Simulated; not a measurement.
# Run report: Si$_{2}$H$_{4}$F$_{2}$, geometry relaxation

- system: Si$_{2}$H$_{4}$F$_{2}$
- method: RKS PBE0/def2-SVP

The input holds or restrains some coordinates. It belongs to a series of runs on one base structure; here: pulled along the bonds that form and break, towards end B.

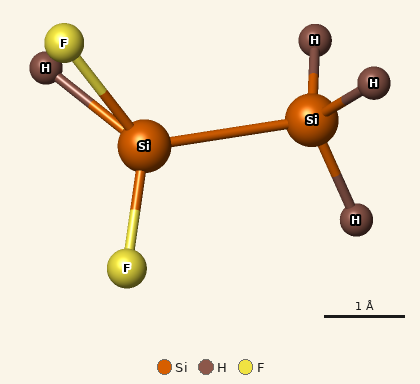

Figure 1. The structure as given in the input (ball-and-stick view, seen at a tilt).

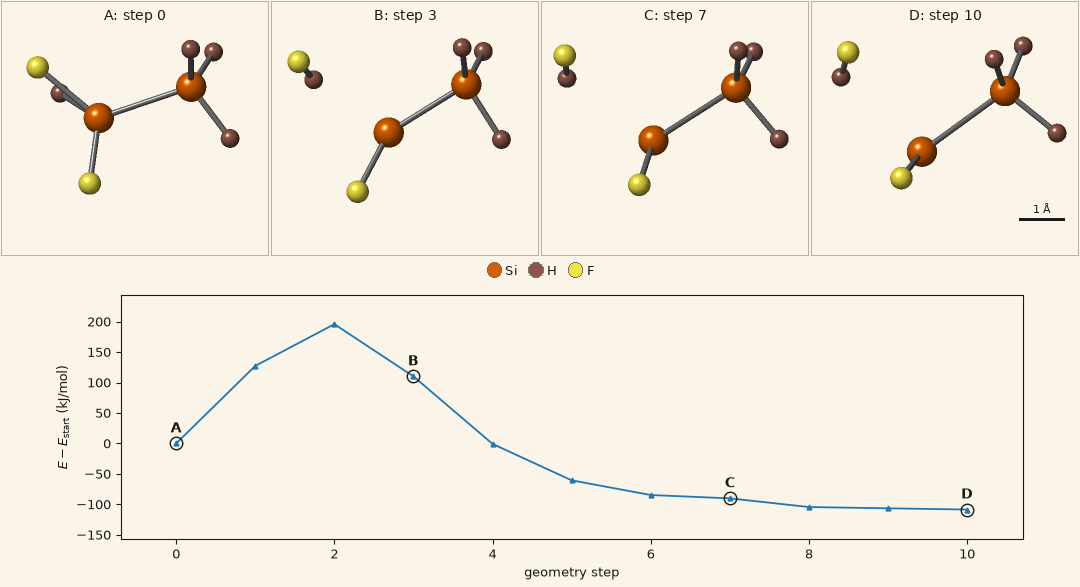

Figure 2. Frames of the restrained relaxation (ball-and-stick view, seen at a tilt) above the curves, on which the letters mark them (the first geometry is step 0 here and step 1 in the log).

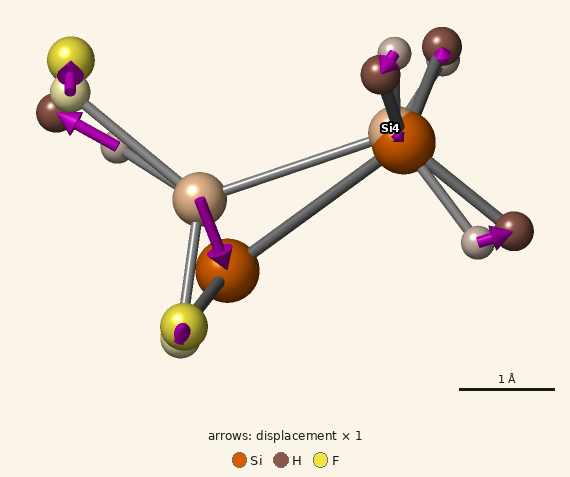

Figure 3. Start (faint) and end (solid) with the displacements as pink arrows, at true length (ball-and-stick view, seen at a tilt). The two geometries are laid on each other by the best rigid fit. Over 10 geometry steps the energy falls by 108.5 kJ/mol. Largest force component: 5.3 eV/Å at the start, 0.25 eV/Å at the end. Si1 moves most after the best rigid fit: 0.87 Å. By element the largest moves are Si 0.87 Å, H 0.74 Å, F 0.56 Å. Among the contacts that change: Si1–H2 1.660 → 2.664 Å, Si1–F3 1.790 → 2.779 Å, H2–F3 1.278 → 0.925 Å, Si1–Si4 2.218 → 2.422 Å. New bonds form: H2–F3 (1.28 → 0.92 Å). Bonds break: Si1–F3 (1.79 → 2.78 Å), Si1–H2 (1.66 → 2.66 Å). Among the angles that change: Si4–Si1–F8 109.5° → 97.4°, Si1–Si4–H7 109.5° → 114.7°, Si1–Si4–H5 109.5° → 106.6°. (Atoms are counted from 1 in the order of the input.)

These pictures come from the run below.

Input file
```yaml
crystal:
  periodic: [false, false, false]
  atoms:
    - { symbol: Si, position_ang: [0.0, 0.0, 0.0] }
    - { symbol: H, position_ang: [0.8854, 0.0, 1.4041] }
    - { symbol: F, position_ang: [1.7331, 0.0, 0.448] }
    - { symbol: Si, position_ang: [-1.0456, 1.8115, -0.7393] }
    - { symbol: H, position_ang: [-2.4302, 1.478, -1.0607] }
    - { symbol: H, position_ang: [-1.0215, 2.8436, 0.2931] }
    - { symbol: H, position_ang: [-0.3743, 2.3069, -1.9374] }
    - { symbol: F, position_ang: [-0.7489, -1.2974, -0.5295] }
basis:
  gaussian: { orbitals: def2-SVP }
hamiltonian:
  xc: pbe0
relax:
  f_tol: 0.15
  max_steps: 25
  restrain:
    - { distance: [1, 2], at: 0.92, k: 30.0 }
    - { distance: [0, 1], at: 2.66, k: 30.0 }
    - { distance: [0, 2], at: 2.79, k: 30.0 }
```

Launched with:
```bash
dft run input.yaml --threads 2 --pin off --max-ram 3072MiB --backend cpu --events-out ev --progress --plain --runs-dir out
```

The program's output
```
The last accepted step is kept in [file] (removed where the run ends without a failure and the disk answers)
Engine: dft, x86_64-unknown-linux-gnu
Functional definition: PBE0
  parameter a = 0.25
  parameter kappa = 0.804
  parameter beta = 0.06672455060314922
  exchange = (1 - a)*pbe_x(kappa = kappa, mu = beta*pi^2/3) + a*exact_x
  correlation = pbe_c(beta = beta)
839 factors; integrals over basis functions are off by at most 4.6e-4 eV
mean field evaluation 1: about -21228.8703 eV, gradient 3.8e1 eV
mean field evaluation 2: about -21223.6576 eV, gradient 6.9e1 eV
mean field evaluation 4: about -21231.3350 eV, gradient 3.3e0 eV
mean field evaluation 8: about -21231.3554 eV, gradient 3.1e-2 eV
mean field -21231.35542272 eV, -780.2379206555 hartree, gradient 2.8e-5 eV, S^2 0.000000; 0 other end points of the search recorded, 0 dependent functions left out
the calculation of the forces begins
reference -21231.35544790 eV, -780.2379215806 hartree; 25, 25 occupied and 59, 59 virtual orbitals, 839 factors
relax step   1: F+E_penalty+E_count = -21231.35542272 eV  Δ(F+E_penalty+E_count) = +0.000e0 eV  max|allowed force component| = 5.284e0 eV/Å  E_restraint = 31.91962985 eV  max|allowed force component, restraints' pulls added| = 4.396e1 eV/Å  Δτ_max = 0.0000 Å  (25 SCF iters, accepted)
  distance H 1 - F 2 = 1.2778 Å
  distance Si 0 - H 1 = 1.6599 Å
  distance Si 0 - F 2 = 1.7901 Å
these checks for a lower state are left out or cut short: starts, cluster_reference, orbital_swaps, neighbouring_geometries, increment
839 factors; integrals over basis functions are off by at most 4.6e-4 eV
mean field evaluation 16: about -21229.3241 eV, gradient 1.6e1 eV
mean field -21230.03566269 eV, -780.1894203689 hartree, gradient 1.3e-5 eV, S^2 0.000000; 0 other end points of the search recorded, 0 dependent functions left out
[... from here on the field's lines of each further geometry are left out, up to the last ...]
relax step   2: F+E_penalty+E_count = -21230.03566269 eV  Δ(F+E_penalty+E_count) = +1.320e0 eV  max|allowed force component| = 7.006e0 eV/Å  E_restraint = 16.33754033 eV  max|allowed force component, restraints' pulls added| = 2.970e1 eV/Å  Δτ_max = 0.1950 Å  (38 SCF iters, accepted)
relax step   3: F+E_penalty+E_count = -21229.32534494 eV  Δ(F+E_penalty+E_count) = +7.103e-1 eV  max|allowed force component| = 7.149e0 eV/Å  E_restraint = 5.90374939 eV  max|allowed force component, restraints' pulls added| = 1.720e1 eV/Å  Δτ_max = 0.1949 Å  (39 SCF iters, accepted)
relax step   4: F+E_penalty+E_count = -21230.21384389 eV  Δ(F+E_penalty+E_count) = -8.885e-1 eV  max|allowed force component| = 5.542e0 eV/Å  E_restraint = 0.55294439 eV  max|allowed force component, restraints' pulls added| = 5.579e0 eV/Å  Δτ_max = 0.1947 Å  (33 SCF iters, accepted)
relax step   5: F+E_penalty+E_count = -21231.36277168 eV  Δ(F+E_penalty+E_count) = -1.149e0 eV  max|allowed force component| = 3.963e0 eV/Å  E_restraint = 0.03582890 eV  max|allowed force component, restraints' pulls added| = 2.970e0 eV/Å  Δτ_max = 0.1946 Å  (31 SCF iters, accepted)
relax step   6: F+E_penalty+E_count = -21231.98268210 eV  Δ(F+E_penalty+E_count) = -6.199e-1 eV  max|allowed force component| = 2.186e0 eV/Å  E_restraint = 0.01899156 eV  max|allowed force component, restraints' pulls added| = 2.177e0 eV/Å  Δτ_max = 0.1947 Å  (33 SCF iters, accepted)
relax step   7: F+E_penalty+E_count = -21232.23228337 eV  Δ(F+E_penalty+E_count) = -2.496e-1 eV  max|allowed force component| = 1.372e0 eV/Å  E_restraint = 0.01404337 eV  max|allowed force component, restraints' pulls added| = 1.510e0 eV/Å  Δτ_max = 0.1959 Å  (29 SCF iters, accepted)
relax step   8: F+E_penalty+E_count = -21232.28905862 eV  Δ(F+E_penalty+E_count) = -5.678e-2 eV  max|allowed force component| = 1.085e0 eV/Å  E_restraint = 0.03134687 eV  max|allowed force component, restraints' pulls added| = 1.983e0 eV/Å  Δτ_max = 0.1913 Å  (35 SCF iters, accepted)
relax step   9: F+E_penalty+E_count = -21232.43679433 eV  Δ(F+E_penalty+E_count) = -1.477e-1 eV  max|allowed force component| = 2.729e-1 eV/Å  E_restraint = 0.00188676 eV  max|allowed force component, restraints' pulls added| = 2.680e-1 eV/Å  Δτ_max = 0.1993 Å  (33 SCF iters, accepted)
relax step  10: F+E_penalty+E_count = -21232.45861119 eV  Δ(F+E_penalty+E_count) = -2.182e-2 eV  max|allowed force component| = 3.098e-1 eV/Å  E_restraint = 0.00164102 eV  max|allowed force component, restraints' pulls added| = 3.328e-1 eV/Å  Δτ_max = 0.2000 Å  (34 SCF iters, accepted)
the calculation of the forces begins
reference -21232.47969143 eV, -780.2792367684 hartree; 25, 25 occupied and 59, 59 virtual orbitals, 839 factors
relax step  11: F+E_penalty+E_count = -21232.47966628 eV  Δ(F+E_penalty+E_count) = -2.106e-2 eV  max|allowed force component| = 2.461e-1 eV/Å  E_restraint = 0.00248977 eV  max|allowed force component, restraints' pulls added| = 4.421e-2 eV/Å  Δτ_max = 0.0981 Å  (28 SCF iters, accepted)
  distance H 1 - F 2 = 0.9248 Å
  distance Si 0 - H 1 = 2.6642 Å
  distance Si 0 - F 2 = 2.7788 Å
839 factors; integrals over basis functions are off by at most 7.2e-4 eV
mean field evaluation 96: about -21232.4741 eV, gradient 3.8e-1 eV
mean field -21232.47966628 eV, -780.2792358441 hartree, gradient 2.6e-5 eV, S^2 0.000000; 1 other end points of the search recorded, 0 dependent functions left out
the calculation of the forces begins
reference -21232.47969143 eV, -780.2792367684 hartree; 25, 25 occupied and 59, 59 virtual orbitals, 839 factors
Total energy: -21232.47969143 eV, -780.2792367684 hartree
Atom 0 at    -0.754747    -0.344063     0.286424 Å, force     0.229603     0.023197     0.019700 eV/Å
Atom 1 at     1.571643    -0.156011     1.571092 Å, force     0.018165    -0.080445     0.159120 eV/Å
Atom 2 at     1.897106     0.286196     0.826931 Å, force    -0.246135     0.023269    -0.198112 eV/Å
Atom 3 at    -1.163150     1.798656    -0.765502 Å, force    -0.039061     0.032671    -0.030444 eV/Å
Atom 4 at    -2.623165     1.826503    -1.130437 Å, force     0.040550     0.013500     0.008775 eV/Å
Atom 5 at    -0.915368     2.925427     0.191316 Å, force    -0.015946    -0.011243     0.007020 eV/Å
Atom 6 at    -0.372493     2.042610    -2.013005 Å, force     0.012115    -0.033183     0.011361 eV/Å
Atom 7 at    -0.641825    -1.236719    -1.088519 Å, force     0.000709     0.032235     0.022580 eV/Å
Dipole moment:     0.001982    -0.046111     0.433180 e Å
```

Trajectory as extended XYZ (Å, eV, eV/Å), 11 frames, from step=1 to step=11
```
8
Properties=species:S:1:pos:R:3:forces:R:3 step=1 energy=-21231.35542
Si    0.0000    0.0000    0.0000    1.0895  -0.0202   5.2837
H     0.8854    0.0000    1.4041   -3.8153  -0.0975   1.2667
F     1.7331    0.0000    0.4480    2.8552  -0.1058  -4.0043
Si   -1.0456    1.8115   -0.7393    0.0700   0.9083  -1.1719
H    -2.4302    1.4780   -1.0607   -0.5853  -0.3020  -0.0763
H    -1.0215    2.8436    0.2931    0.1354   0.3130   0.5263
H    -0.3743    2.3069   -1.9374    0.1633   0.5188  -0.6752
F    -0.7489   -1.2974   -0.5295    0.0873  -1.2148  -1.1491
8
Properties=species:S:1:pos:R:3:forces:R:3 step=2 energy=-21230.03566
Si   -0.1626    0.0127   -0.1069    2.9363  -0.2434   7.0063
H     1.0169    0.0000    1.4985   -1.4230  -0.0124  -1.8769
F     1.8048    0.0030    0.5154   -0.1227  -0.0442  -0.9654
Si   -1.0564    1.8338   -0.7577   -0.4546   1.9565  -1.7988
H    -2.4377    1.4753   -1.0620   -0.6811  -0.2060  -0.1074
H    -1.0198    2.8469    0.2983    0.1787   0.1770   0.4758
H    -0.3719    2.3141   -1.9471    0.1320   0.7647  -0.8285
F    -0.7753   -1.3433   -0.5603   -0.5655  -2.3922  -1.9050
8
Properties=species:S:1:pos:R:3:forces:R:3 step=3 energy=-21229.32535
Si   -0.3429    0.0178   -0.1807    2.7061   0.0701   7.1494
H     1.1508   -0.0017    1.5185    1.2604  -0.0131  -3.5878
F     1.8782    0.0006    0.6262   -1.4255   0.0065   2.2507
Si   -1.0667    1.8607   -0.7801   -0.9142   2.8387  -2.3726
H    -2.4453    1.4740   -1.0635   -0.8547  -0.0279  -0.1243
H    -1.0178    2.8480    0.3028    0.2109   0.0929   0.4451
H    -0.3704    2.3241   -1.9578    0.1727   1.0192  -1.0357
F    -0.7879   -1.3810   -0.5871   -1.1556  -3.9864  -2.7247
8
Properties=species:S:1:pos:R:3:forces:R:3 step=4 energy=-21230.21384
Si   -0.5327    0.0296   -0.1844    1.2384  -3.4894   5.5416
H     1.3450   -0.0038    1.5046   -0.5223  -0.0658  -0.0069
F     1.9355    0.0000    0.7877    0.7183   0.0711  -0.3217
Si   -1.0887    1.9181   -0.8287   -0.7260   2.6515  -2.2581
H    -2.4658    1.4780   -1.0681   -0.8869   0.1330  -0.1276
H    -1.0135    2.8495    0.3100    0.1786   0.0066   0.2829
H    -0.3649    2.3523   -1.9865    0.2094   1.1642  -1.2514
F    -0.8170   -1.4812   -0.6563   -0.2095  -0.4712  -1.8587
8
Properties=species:S:1:pos:R:3:forces:R:3 step=5 energy=-21231.36277
Si   -0.6435   -0.0566   -0.0497    0.6100  -0.7617   3.9627
H     1.4275   -0.0094    1.5441   -0.5867  -0.0942   0.4394
F     1.9911    0.0015    0.8186    0.5090   0.0953  -0.6347
Si   -1.1017    1.9596   -0.8881    0.0489   0.2243  -0.7393
H    -2.4908    1.4934   -1.0768   -0.6771   0.3045  -0.2200
H    -1.0069    2.8406    0.3044    0.0601  -0.0008   0.0419
H    -0.3623    2.4036   -2.0372    0.1462   0.8643  -1.0814
F    -0.8154   -1.4900   -0.7370   -0.1103  -0.6317  -1.7685
8
Properties=species:S:1:pos:R:3:forces:R:3 step=6 energy=-21231.98268
Si   -0.7098   -0.0995    0.1283    0.2822  -2.1855   0.5505
H     1.4893   -0.0139    1.6019    0.5827  -0.0444  -0.9356
F     2.0103    0.0140    0.8085   -0.8043   0.0354   0.8381
Si   -1.0850    1.9340   -0.9191    0.0628  -0.3981   0.2365
H    -2.5088    1.5278   -1.0933   -0.3959   0.3302  -0.2436
H    -1.0034    2.8238    0.2819   -0.0047   0.0975  -0.1175
H    -0.3775    2.4411   -2.0796    0.1149   0.4587  -0.7404
F    -0.8170   -1.4846   -0.8503    0.1624   1.7062   0.4118
8
Properties=species:S:1:pos:R:3:forces:R:3 step=7 energy=-21232.23228
Si   -0.7422   -0.1314    0.2465    0.3183  -1.3717  -0.4897
H     1.5509   -0.0399    1.6296   -0.1702  -0.0903   0.4275
F     2.0049    0.0285    0.8329   -0.0444   0.0759  -0.4662
Si   -1.0786    1.8686   -0.9237   -0.0920  -0.2377   0.8256
H    -2.5247    1.5407   -1.1106   -0.2788   0.2573  -0.2235
H    -0.9923    2.7956    0.2506   -0.0594   0.2644  -0.1551
H    -0.4047    2.3951   -2.0996    0.2180   0.2432  -0.6573
F    -0.8153   -1.3144   -0.9473    0.1085   0.8588   0.7386
8
Properties=species:S:1:pos:R:3:forces:R:3 step=8 energy=-21232.28906
Si   -0.6079   -0.1358    0.2646   -0.0342  -0.9475  -0.7350
H     1.6064   -0.2047    1.7095    0.6091   0.3368  -1.0849
F     2.0673    0.0643    0.9205   -0.7523  -0.3417   0.9730
Si   -1.1158    1.8477   -0.9386   -0.2527  -0.0321   0.9272
H    -2.5795    1.5911   -1.1367   -0.0889   0.0949  -0.1584
H    -1.0261    2.8314    0.1898   -0.0215   0.2686  -0.1446
H    -0.4816    2.3758   -2.1447    0.2589   0.1119  -0.5333
F    -0.8647   -1.2272   -0.9862    0.2816   0.5091   0.7559
8
Properties=species:S:1:pos:R:3:forces:R:3 step=9 energy=-21232.43679
Si   -0.7087   -0.2503    0.2711    0.2729  -0.2230   0.2161
H     1.5868   -0.2267    1.6232    0.0560  -0.0034  -0.0066
F     1.9790    0.1529    0.8725   -0.2676  -0.0304  -0.0537
Si   -1.1190    1.8526   -0.8083    0.0508   0.1726  -0.1634
H    -2.5742    1.6761   -1.1045   -0.2002   0.0482  -0.0852
H    -1.0327    3.0020    0.1620    0.0853  -0.1281  -0.1106
H    -0.4286    2.1880   -2.1043   -0.0316  -0.0413   0.1924
F    -0.7045   -1.2520   -1.0334    0.0344   0.2055   0.0111
8
Properties=species:S:1:pos:R:3:forces:R:3 step=10 energy=-21232.45861
Si   -0.7640   -0.3499    0.2976    0.2588   0.2888  -0.2977
H     1.5623   -0.2067    1.5825    0.0573  -0.0435   0.1278
F     1.8703    0.3202    0.8866   -0.2761  -0.0377  -0.1525
Si   -1.1412    1.7922   -0.7972   -0.0850  -0.0416   0.3098
H    -2.6209    1.8030   -1.0625   -0.0080   0.0437  -0.0456
H    -0.8606    2.9048    0.1645   -0.0148   0.0739  -0.0159
H    -0.4338    2.0680   -2.0852    0.0450  -0.1053   0.0099
F    -0.6140   -1.1890   -1.1080    0.0228  -0.1783   0.0643
8
Properties=species:S:1:pos:R:3:forces:R:3 step=11 energy=-21232.47967
Si   -0.7547   -0.3441    0.2864    0.2296   0.0232   0.0197
H     1.5716   -0.1560    1.5711    0.0182  -0.0804   0.1591
F     1.8971    0.2862    0.8269   -0.2461   0.0233  -0.1981
Si   -1.1631    1.7987   -0.7655   -0.0391   0.0327  -0.0304
H    -2.6232    1.8265   -1.1304    0.0406   0.0135   0.0088
H    -0.9154    2.9254    0.1913   -0.0159  -0.0112   0.0070
H    -0.3725    2.0426   -2.0130    0.0121  -0.0332   0.0114
F    -0.6418   -1.2367   -1.0885    0.0007   0.0322   0.0226
```

Key numbers

| quantity | value |
| --- | --- |
| outcome | converged under the restraints of the input |
| total energy | −21232.4797 eV |
| mean-field energy | −21232.4797 eV |
| largest force (length of the vector) at the end, held atoms and coordinates included | 0.317 eV/Å |
| hardware | 2 threads of AMD EPYC (Zen 3), 24 GiB of memory available, shared host |
| wall time | 16 s (CPU time 29 s) |
| peak memory | 0.18 GiB |
